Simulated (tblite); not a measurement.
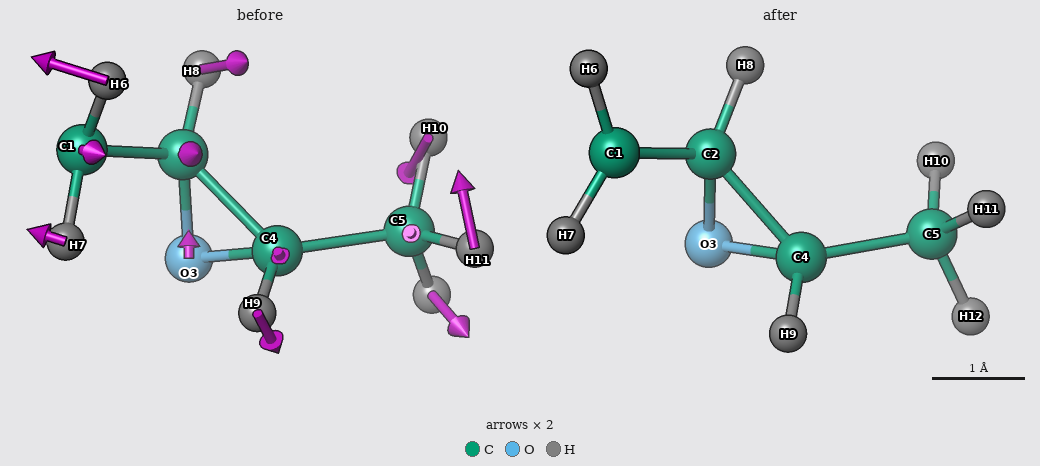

The structure of C4H7O (multiplicity 2) before (left) and after (right) a relaxation, at one scale. The purple arrows give the displacements, 2 times their true length.

The picture is a ball-and-stick view, seen at a tilt.

Level of theory: GFN2-xTB geometry optimisation, gas phase in tblite. 

Question: Summarise the run.

Answer: The largest move after the best rigid fit is that of H10, 0.54 Å. By element the largest moves are H 0.54 Å, C 0.25 Å, O 0.16 Å. Some distances before and after: C1–C2 1.515 → 1.430 Å, C2–O3 1.373 → 1.418 Å, C1–H7 1.108 → 1.072 Å, C5–H12 1.123 → 1.089 Å. Among the angles between lasting bonds that change: C2–C1–H6 108.1° → 120.3°, C2–C1–H7 111.0° → 120.2°, C4–C2–H8 123.0° → 115.0°. Groups turn about C4–C5 by about 40°. After 77 geometry steps the energy has fallen by 52.6 kJ/mol.

The GFN2-xTB geometry optimisation behind this (12 atoms in its input) took 0.21 s of wall time on one thread of Arm Neoverse V2, with a peak memory of 0.18 GiB. The host was shared with other jobs.
